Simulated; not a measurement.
## BH$_{2}$O$_{2}$F: molecular dynamics (part 1 of 5)

System: BH$_{2}$O$_{2}$F.
Method: RKS PBE-D4/def2-SVP.

It belongs to a series of runs on one base structure; here: dynamics from the start. Figures and captions count atoms from 1; the log counts them from 0 in places.

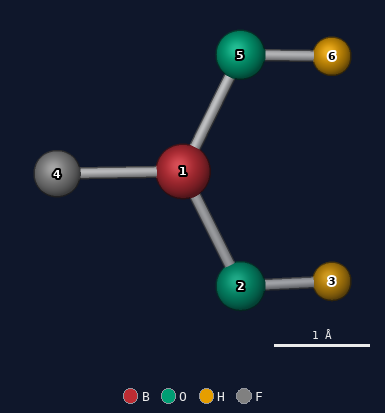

**Figure 1.** The starting structure (ball-and-stick view, seen on its broad side; atoms are numbered from 1 in the order of the input). Bond lengths as drawn: B–F 1.34 Å, B–O 1.37 Å and H–O 0.97 Å.

Input file
```yaml
crystal:
  periodic: [false, false, false]
  atoms:
    - { symbol: B, position_ang: [-0.01189, -0.079834, -0.00959] }
    - { symbol: O, position_ang: [-0.015716, -0.067348, 1.360944] }
    - { symbol: H, position_ang: [-0.874424, -0.275591, 1.763097] }
    - { symbol: F, position_ang: [1.152174, 0.205794, -0.604606] }
    - { symbol: O, position_ang: [-1.069495, -0.352959, -0.837581] }
    - { symbol: H, position_ang: [-1.898949, -0.558163, -0.376663] }
basis:
  gaussian: { orbitals: def2-SVP }
hamiltonian:
  xc: pbe
  dispersion: d4
md:
  timestep: 0.5
  n_steps: 150
  ensemble: nve
  temperature: 700.0
  initial_velocities: maxwell_boltzmann
  seed: 223246
  masses: [{ species: H, mass: 2.014 }]
```

Command:
```bash
dft run input.yaml --threads 1 --pin off --max-ram 2048MiB --backend cpu --events-out ev --progress --plain --runs-dir out
```

The program's output
```
Engine: dft, aarch64-unknown-linux-gnu
Functional definition: PBE
  parameter kappa = 0.804
  parameter beta = 0.06672455060314922
  exchange = pbe_x(kappa = kappa, mu = beta*pi^2/3)
  correlation = pbe_c(beta = beta)
704 factors; their error is unknown
mean field evaluation 1: about -7502.4307 eV, gradient 7.0e1 eV
mean field evaluation 2: about -7485.4506 eV, gradient 1.2e2 eV
mean field evaluation 4: about -7510.4818 eV, gradient 5.2e0 eV
mean field evaluation 8: about -7510.5240 eV, gradient 1.4e-1 eV
mean field evaluation 16: about -7510.4991 eV, gradient 1.0e-5 eV
mean field -7510.49906381 eV, -276.0057497957 hartree, gradient 1.0e-5 eV, S^2 0.000000; 0 other end points of the search recorded, 0 dependent functions left out
the calculation of the forces begins
reference -7510.49909032 eV, -276.0057507700 hartree; 16, 16 occupied and 50, 50 virtual orbitals, 704 factors
md step     0: t =     0.00 fs  T =   700.0 K  F+E_penalty+E_count = -7510.56788472 eV  E_kin = 0.361928 eV  conserved = -7510.20595672 eV  (25 SCF iters)
these checks for a lower state are left out or cut short: starts, cluster_reference, orbital_swaps, neighbouring_geometries, increment
704 factors; their error is unknown
mean field -7510.49177522 eV, -276.0054819453 hartree, gradient 6.1e-6 eV, S^2 0.000000; 0 other end points of the search recorded, 0 dependent functions left out
the calculation of the forces begins
reference -7510.49180181 eV, -276.0054829222 hartree; 16, 16 occupied and 50, 50 virtual orbitals, 704 factors
md step     1: t =     0.50 fs  T =   686.1 K  F+E_penalty+E_count = -7510.56056050 eV  E_kin = 0.354731 eV  conserved = -7510.20582928 eV  (27 SCF iters)
[... from here on the SCF iterations and repeated set-up lines of each step are left out, up to the last step ...]
md step     2: t =     1.00 fs  T =   646.5 K  F+E_penalty+E_count = -7510.53984083 eV  E_kin = 0.334275 eV  conserved = -7510.20556560 eV  (27 SCF iters)
md step     3: t =     1.50 fs  T =   589.0 K  F+E_penalty+E_count = -7510.50974802 eV  E_kin = 0.304513 eV  conserved = -7510.20523476 eV  (27 SCF iters)
md step     4: t =     2.00 fs  T =   523.2 K  F+E_penalty+E_count = -7510.47542251 eV  E_kin = 0.270517 eV  conserved = -7510.20490588 eV  (27 SCF iters)
md step     5: t =     2.50 fs  T =   459.1 K  F+E_penalty+E_count = -7510.44202520 eV  E_kin = 0.237388 eV  conserved = -7510.20463707 eV  (27 SCF iters)
md step     6: t =     3.00 fs  T =   404.9 K  F+E_penalty+E_count = -7510.41380323 eV  E_kin = 0.209336 eV  conserved = -7510.20446727 eV  (27 SCF iters)
md step     7: t =     3.50 fs  T =   365.6 K  F+E_penalty+E_count = -7510.39345511 eV  E_kin = 0.189043 eV  conserved = -7510.20441250 eV  (27 SCF iters)
md step     8: t =     4.00 fs  T =   343.1 K  F+E_penalty+E_count = -7510.38186630 eV  E_kin = 0.177401 eV  conserved = -7510.20446547 eV  (26 SCF iters)
md step     9: t =     4.50 fs  T =   335.8 K  F+E_penalty+E_count = -7510.37820826 eV  E_kin = 0.173605 eV  conserved = -7510.20460315 eV  (27 SCF iters)
md step    10: t =     5.00 fs  T =   339.5 K  F+E_penalty+E_count = -7510.38030359 eV  E_kin = 0.175510 eV  conserved = -7510.20479371 eV  (27 SCF iters)
md step    11: t =     5.50 fs  T =   348.4 K  F+E_penalty+E_count = -7510.38514378 eV  E_kin = 0.180142 eV  conserved = -7510.20500140 eV  (27 SCF iters)
md step    12: t =     6.00 fs  T =   356.4 K  F+E_penalty+E_count = -7510.38948235 eV  E_kin = 0.184296 eV  conserved = -7510.20518664 eV  (27 SCF iters)
md step    13: t =     6.50 fs  T =   358.2 K  F+E_penalty+E_count = -7510.39048847 eV  E_kin = 0.185184 eV  conserved = -7510.20530471 eV  (27 SCF iters)
md step    14: t =     7.00 fs  T =   350.3 K  F+E_penalty+E_count = -7510.38645625 eV  E_kin = 0.181145 eV  conserved = -7510.20531155 eV  (27 SCF iters)
md step    15: t =     7.50 fs  T =   333.2 K  F+E_penalty+E_count = -7510.37747044 eV  E_kin = 0.172291 eV  conserved = -7510.20517993 eV  (27 SCF iters)
md step    16: t =     8.00 fs  T =   311.1 K  F+E_penalty+E_count = -7510.36576830 eV  E_kin = 0.160843 eV  conserved = -7510.20492565 eV  (27 SCF iters)
md step    17: t =     8.50 fs  T =   291.7 K  F+E_penalty+E_count = -7510.35542330 eV  E_kin = 0.150798 eV  conserved = -7510.20462516 eV  (27 SCF iters)
md step    18: t =     9.00 fs  T =   283.8 K  F+E_penalty+E_count = -7510.35112050 eV  E_kin = 0.146719 eV  conserved = -7510.20440190 eV  (26 SCF iters)
md step    19: t =     9.50 fs  T =   293.8 K  F+E_penalty+E_count = -7510.35626939 eV  E_kin = 0.151898 eV  conserved = -7510.20437118 eV  (28 SCF iters)
md step    20: t =    10.00 fs  T =   322.4 K  F+E_penalty+E_count = -7510.37127872 eV  E_kin = 0.166706 eV  conserved = -7510.20457301 eV  (28 SCF iters)
md step    21: t =    10.50 fs  T =   363.7 K  F+E_penalty+E_count = -7510.39297107 eV  E_kin = 0.188028 eV  conserved = -7510.20494324 eV  (28 SCF iters)
md step    22: t =    11.00 fs  T =   406.6 K  F+E_penalty+E_count = -7510.41555272 eV  E_kin = 0.210205 eV  conserved = -7510.20534748 eV  (27 SCF iters)
md step    23: t =    11.50 fs  T =   439.0 K  F+E_penalty+E_count = -7510.43264678 eV  E_kin = 0.226996 eV  conserved = -7510.20565047 eV  (28 SCF iters)
md step    24: t =    12.00 fs  T =   451.8 K  F+E_penalty+E_count = -7510.43937194 eV  E_kin = 0.233600 eV  conserved = -7510.20577203 eV  (28 SCF iters)
md step    25: t =    12.50 fs  T =   440.8 K  F+E_penalty+E_count = -7510.43362948 eV  E_kin = 0.227929 eV  conserved = -7510.20570068 eV  (28 SCF iters)
md step    26: t =    13.00 fs  T =   407.8 K  F+E_penalty+E_count = -7510.41634203 eV  E_kin = 0.210864 eV  conserved = -7510.20547779 eV  (27 SCF iters)
md step    27: t =    13.50 fs  T =   359.1 K  F+E_penalty+E_count = -7510.39085455 eV  E_kin = 0.185683 eV  conserved = -7510.20517195 eV  (28 SCF iters)
md step    28: t =    14.00 fs  T =   303.7 K  F+E_penalty+E_count = -7510.36188128 eV  E_kin = 0.157024 eV  conserved = -7510.20485679 eV  (28 SCF iters)
md step    29: t =    14.50 fs  T =   250.9 K  F+E_penalty+E_count = -7510.33434584 eV  E_kin = 0.129751 eV  conserved = -7510.20459533 eV  (28 SCF iters)
md step    30: t =    15.00 fs  T =   208.8 K  F+E_penalty+E_count = -7510.31237045 eV  E_kin = 0.107940 eV  conserved = -7510.20443026 eV  (28 SCF iters)
md step    31: t =    15.50 fs  T =   182.2 K  F+E_penalty+E_count = -7510.29858308 eV  E_kin = 0.094205 eV  conserved = -7510.20437849 eV  (28 SCF iters)
md step    32: t =    16.00 fs  T =   172.9 K  F+E_penalty+E_count = -7510.29382649 eV  E_kin = 0.089393 eV  conserved = -7510.20443335 eV  (28 SCF iters)
md step    33: t =    16.50 fs  T =   179.2 K  F+E_penalty+E_count = -7510.29724569 eV  E_kin = 0.092674 eV  conserved = -7510.20457192 eV  (28 SCF iters)
md step    34: t =    17.00 fs  T =   197.1 K  F+E_penalty+E_count = -7510.30664693 eV  E_kin = 0.101883 eV  conserved = -7510.20476343 eV  (28 SCF iters)
md step    35: t =    17.50 fs  T =   220.5 K  F+E_penalty+E_count = -7510.31899912 eV  E_kin = 0.114025 eV  conserved = -7510.20497439 eV  (28 SCF iters)
md step    36: t =    18.00 fs  T =   243.4 K  F+E_penalty+E_count = -7510.33099629 eV  E_kin = 0.125828 eV  conserved = -7510.20516795 eV  (28 SCF iters)
md step    37: t =    18.50 fs  T =   259.9 K  F+E_penalty+E_count = -7510.33967436 eV  E_kin = 0.134373 eV  conserved = -7510.20530141 eV  (27 SCF iters)
md step    38: t =    19.00 fs  T =   266.5 K  F+E_penalty+E_count = -7510.34310094 eV  E_kin = 0.137772 eV  conserved = -7510.20532893 eV  (28 SCF iters)
md step    39: t =    19.50 fs  T =   262.8 K  F+E_penalty+E_count = -7510.34107827 eV  E_kin = 0.135862 eV  conserved = -7510.20521596 eV  (28 SCF iters)
md step    40: t =    20.00 fs  T =   252.7 K  F+E_penalty+E_count = -7510.33562612 eV  E_kin = 0.130661 eV  conserved = -7510.20496557 eV  (28 SCF iters)
md step    41: t =    20.50 fs  T =   244.1 K  F+E_penalty+E_count = -7510.33085262 eV  E_kin = 0.126209 eV  conserved = -7510.20464319 eV  (28 SCF iters)
md step    42: t =    21.00 fs  T =   246.6 K  F+E_penalty+E_count = -7510.33187967 eV  E_kin = 0.127507 eV  conserved = -7510.20437284 eV  (27 SCF iters)
md step    43: t =    21.50 fs  T =   268.1 K  F+E_penalty+E_count = -7510.34292327 eV  E_kin = 0.138635 eV  conserved = -7510.20428815 eV  (27 SCF iters)
md step    44: t =    22.00 fs  T =   311.0 K  F+E_penalty+E_count = -7510.36527842 eV  E_kin = 0.160820 eV  conserved = -7510.20445816 eV  (27 SCF iters)
md step    45: t =    22.50 fs  T =   370.3 K  F+E_penalty+E_count = -7510.39629826 eV  E_kin = 0.191458 eV  conserved = -7510.20484067 eV  (27 SCF iters)
md step    46: t =    23.00 fs  T =   434.7 K  F+E_penalty+E_count = -7510.43003539 eV  E_kin = 0.224732 eV  conserved = -7510.20530332 eV  (26 SCF iters)
md step    47: t =    23.50 fs  T =   490.4 K  F+E_penalty+E_count = -7510.45924350 eV  E_kin = 0.253549 eV  conserved = -7510.20569430 eV  (26 SCF iters)
md step    48: t =    24.00 fs  T =   525.7 K  F+E_penalty+E_count = -7510.47770688 eV  E_kin = 0.271798 eV  conserved = -7510.20590864 eV  (25 SCF iters)
md step    49: t =    24.50 fs  T =   533.8 K  F+E_penalty+E_count = -7510.48189842 eV  E_kin = 0.275983 eV  conserved = -7510.20591495 eV  (26 SCF iters)
md step    50: t =    25.00 fs  T =   514.1 K  F+E_penalty+E_count = -7510.47153830 eV  E_kin = 0.265796 eV  conserved = -7510.20574234 eV  (26 SCF iters)
md step    51: t =    25.50 fs  T =   471.4 K  F+E_penalty+E_count = -7510.44919746 eV  E_kin = 0.243743 eV  conserved = -7510.20545440 eV  (27 SCF iters)
md step    52: t =    26.00 fs  T =   414.3 K  F+E_penalty+E_count = -7510.41933075 eV  E_kin = 0.214206 eV  conserved = -7510.20512484 eV  (27 SCF iters)
md step    53: t =    26.50 fs  T =   352.6 K  F+E_penalty+E_count = -7510.38711481 eV  E_kin = 0.182293 eV  conserved = -7510.20482148 eV  (27 SCF iters)
md step    54: t =    27.00 fs  T =   295.5 K  F+E_penalty+E_count = -7510.35736421 eV  E_kin = 0.152770 eV  conserved = -7510.20459443 eV  (27 SCF iters)
md step    55: t =    27.50 fs  T =   250.0 K  F+E_penalty+E_count = -7510.33371758 eV  E_kin = 0.129248 eV  conserved = -7510.20446983 eV  (27 SCF iters)
md step    56: t =    28.00 fs  T =   220.0 K  F+E_penalty+E_count = -7510.31819948 eV  E_kin = 0.113749 eV  conserved = -7510.20445006 eV  (27 SCF iters)
md step    57: t =    28.50 fs  T =   206.3 K  F+E_penalty+E_count = -7510.31116289 eV  E_kin = 0.106643 eV  conserved = -7510.20451996 eV  (27 SCF iters)
md step    58: t =    29.00 fs  T =   206.7 K  F+E_penalty+E_count = -7510.31152027 eV  E_kin = 0.106864 eV  conserved = -7510.20465579 eV  (25 SCF iters)
md step    59: t =    29.50 fs  T =   217.2 K  F+E_penalty+E_count = -7510.31713069 eV  E_kin = 0.112300 eV  conserved = -7510.20483100 eV  (27 SCF iters)
md step    60: t =    30.00 fs  T =   232.5 K  F+E_penalty+E_count = -7510.32525054 eV  E_kin = 0.120234 eV  conserved = -7510.20501619 eV  (27 SCF iters)
md step    61: t =    30.50 fs  T =   247.3 K  F+E_penalty+E_count = -7510.33303787 eV  E_kin = 0.127863 eV  conserved = -7510.20517481 eV  (27 SCF iters)
md step    62: t =    31.00 fs  T =   257.0 K  F+E_penalty+E_count = -7510.33815319 eV  E_kin = 0.132890 eV  conserved = -7510.20526270 eV  (27 SCF iters)
md step    63: t =    31.50 fs  T =   259.6 K  F+E_penalty+E_count = -7510.33944897 eV  E_kin = 0.134212 eV  conserved = -7510.20523728 eV  (27 SCF iters)
md step    64: t =    32.00 fs  T =   256.3 K  F+E_penalty+E_count = -7510.33758503 eV  E_kin = 0.132504 eV  conserved = -7510.20508131 eV  (27 SCF iters)
md step    65: t =    32.50 fs  T =   252.2 K  F+E_penalty+E_count = -7510.33521610 eV  E_kin = 0.130385 eV  conserved = -7510.20483075 eV  (27 SCF iters)
md step    66: t =    33.00 fs  T =   254.9 K  F+E_penalty+E_count = -7510.33636055 eV  E_kin = 0.131777 eV  conserved = -7510.20458330 eV  (27 SCF iters)
md step    67: t =    33.50 fs  T =   271.5 K  F+E_penalty+E_count = -7510.34486376 eV  E_kin = 0.140398 eV  conserved = -7510.20446604 eV  (27 SCF iters)
md step    68: t =    34.00 fs  T =   305.4 K  F+E_penalty+E_count = -7510.36247241 eV  E_kin = 0.157905 eV  conserved = -7510.20456721 eV  (27 SCF iters)
md step    69: t =    34.50 fs  T =   353.3 K  F+E_penalty+E_count = -7510.38752594 eV  E_kin = 0.182648 eV  conserved = -7510.20487780 eV  (27 SCF iters)
md step    70: t =    35.00 fs  T =   405.8 K  F+E_penalty+E_count = -7510.41511050 eV  E_kin = 0.209820 eV  conserved = -7510.20529033 eV  (27 SCF iters)
md step    71: t =    35.50 fs  T =   450.7 K  F+E_penalty+E_count = -7510.43868721 eV  E_kin = 0.233030 eV  conserved = -7510.20565706 eV  (27 SCF iters)
md step    72: t =    36.00 fs  T =   476.7 K  F+E_penalty+E_count = -7510.45234689 eV  E_kin = 0.246485 eV  conserved = -7510.20586192 eV  (27 SCF iters)
md step    73: t =    36.50 fs  T =   477.3 K  F+E_penalty+E_count = -7510.45262894 eV  E_kin = 0.246770 eV  conserved = -7510.20585915 eV  (27 SCF iters)
md step    74: t =    37.00 fs  T =   451.8 K  F+E_penalty+E_count = -7510.43929454 eV  E_kin = 0.233624 eV  conserved = -7510.20567023 eV  (27 SCF iters)
md step    75: t =    37.50 fs  T =   405.6 K  F+E_penalty+E_count = -7510.41505603 eV  E_kin = 0.209697 eV  conserved = -7510.20535867 eV  (27 SCF iters)
md step    76: t =    38.00 fs  T =   347.4 K  F+E_penalty+E_count = -7510.38462254 eV  E_kin = 0.179619 eV  conserved = -7510.20500331 eV  (27 SCF iters)
md step    77: t =    38.50 fs  T =   287.8 K  F+E_penalty+E_count = -7510.35347627 eV  E_kin = 0.148799 eV  conserved = -7510.20467737 eV  (26 SCF iters)
md step    78: t =    39.00 fs  T =   236.5 K  F+E_penalty+E_count = -7510.32670759 eV  E_kin = 0.122272 eV  conserved = -7510.20443584 eV  (27 SCF iters)
md step    79: t =    39.50 fs  T =   200.8 K  F+E_penalty+E_count = -7510.30812285 eV  E_kin = 0.103814 eV  conserved = -7510.20430895 eV  (27 SCF iters)
md step    80: t =    40.00 fs  T =   184.6 K  F+E_penalty+E_count = -7510.29974001 eV  E_kin = 0.095438 eV  conserved = -7510.20430163 eV  (27 SCF iters)
md step    81: t =    40.50 fs  T =   188.2 K  F+E_penalty+E_count = -7510.30168583 eV  E_kin = 0.097287 eV  conserved = -7510.20439908 eV  (27 SCF iters)
md step    82: t =    41.00 fs  T =   208.6 K  F+E_penalty+E_count = -7510.31241587 eV  E_kin = 0.107841 eV  conserved = -7510.20457500 eV  (27 SCF iters)
md step    83: t =    41.50 fs  T =   240.5 K  F+E_penalty+E_count = -7510.32913412 eV  E_kin = 0.124336 eV  conserved = -7510.20479801 eV  (27 SCF iters)
md step    84: t =    42.00 fs  T =   277.1 K  F+E_penalty+E_count = -7510.34831207 eV  E_kin = 0.143279 eV  conserved = -7510.20503348 eV  (27 SCF iters)
md step    85: t =    42.50 fs  T =   311.5 K  F+E_penalty+E_count = -7510.36627418 eV  E_kin = 0.161034 eV  conserved = -7510.20524023 eV  (26 SCF iters)
md step    86: t =    43.00 fs  T =   337.5 K  F+E_penalty+E_count = -7510.37987460 eV  E_kin = 0.174505 eV  conserved = -7510.20537000 eV  (27 SCF iters)
md step    87: t =    43.50 fs  T =   351.8 K  F+E_penalty+E_count = -7510.38726059 eV  E_kin = 0.181886 eV  conserved = -7510.20537454 eV  (27 SCF iters)
md step    88: t =    44.00 fs  T =   354.6 K  F+E_penalty+E_count = -7510.38859022 eV  E_kin = 0.183363 eV  conserved = -7510.20522737 eV  (27 SCF iters)
md step    89: t =    44.50 fs  T =   350.9 K  F+E_penalty+E_count = -7510.38637539 eV  E_kin = 0.181423 eV  conserved = -7510.20495246 eV  (27 SCF iters)
md step    90: t =    45.00 fs  T =   348.9 K  F+E_penalty+E_count = -7510.38503006 eV  E_kin = 0.180388 eV  conserved = -7510.20464183 eV  (27 SCF iters)
md step    91: t =    45.50 fs  T =   357.8 K  F+E_penalty+E_count = -7510.38941319 eV  E_kin = 0.184981 eV  conserved = -7510.20443243 eV  (27 SCF iters)
md step    92: t =    46.00 fs  T =   383.5 K  F+E_penalty+E_count = -7510.40274151 eV  E_kin = 0.198301 eV  conserved = -7510.20444093 eV  (27 SCF iters)
md step    93: t =    46.50 fs  T =   425.8 K  F+E_penalty+E_count = -7510.42485082 eV  E_kin = 0.220159 eV  conserved = -7510.20469225 eV  (27 SCF iters)
md step    94: t =    47.00 fs  T =   477.2 K  F+E_penalty+E_count = -7510.45183655 eV  E_kin = 0.246737 eV  conserved = -7510.20509968 eV  (27 SCF iters)
md step    95: t =    47.50 fs  T =   525.8 K  F+E_penalty+E_count = -7510.47736022 eV  E_kin = 0.271847 eV  conserved = -7510.20551309 eV  (27 SCF iters)
md step    96: t =    48.00 fs  T =   559.2 K  F+E_penalty+E_count = -7510.49492259 eV  E_kin = 0.289126 eV  conserved = -7510.20579615 eV  (27 SCF iters)
md step    97: t =    48.50 fs  T =   568.8 K  F+E_penalty+E_count = -7510.49996997 eV  E_kin = 0.294091 eV  conserved = -7510.20587889 eV  (26 SCF iters)
md step    98: t =    49.00 fs  T =   551.7 K  F+E_penalty+E_count = -7510.49103483 eV  E_kin = 0.285272 eV  conserved = -7510.20576261 eV  (26 SCF iters)
md step    99: t =    49.50 fs  T =   511.1 K  F+E_penalty+E_count = -7510.46977378 eV  E_kin = 0.264274 eV  conserved = -7510.20549932 eV  (26 SCF iters)
md step   100: t =    50.00 fs  T =   454.6 K  F+E_penalty+E_count = -7510.44020359 eV  E_kin = 0.235041 eV  conserved = -7510.20516281 eV  (26 SCF iters)
md step   101: t =    50.50 fs  T =   392.1 K  F+E_penalty+E_count = -7510.40755844 eV  E_kin = 0.202730 eV  conserved = -7510.20482797 eV  (27 SCF iters)
md step   102: t =    51.00 fs  T =   333.7 K  F+E_penalty+E_count = -7510.37710518 eV  E_kin = 0.172549 eV  conserved = -7510.20455630 eV  (27 SCF iters)
md step   103: t =    51.50 fs  T =   287.7 K  F+E_penalty+E_count = -7510.35315318 eV  E_kin = 0.148766 eV  conserved = -7510.20438741 eV  (27 SCF iters)
md step   104: t =    52.00 fs  T =   259.3 K  F+E_penalty+E_count = -7510.33840621 eV  E_kin = 0.134071 eV  conserved = -7510.20433514 eV  (27 SCF iters)
md step   105: t =    52.50 fs  T =   250.1 K  F+E_penalty+E_count = -7510.33371985 eV  E_kin = 0.129329 eV  conserved = -7510.20439077 eV  (27 SCF iters)
```

Time and hardware: the PBE-D4/def2-SVP dynamics run behind this (6 atoms in its input) took 3.2 min on one thread of Arm Neoverse V1, with a peak memory of 0.086 GiB. The host was shared with other jobs. The program was a development build.
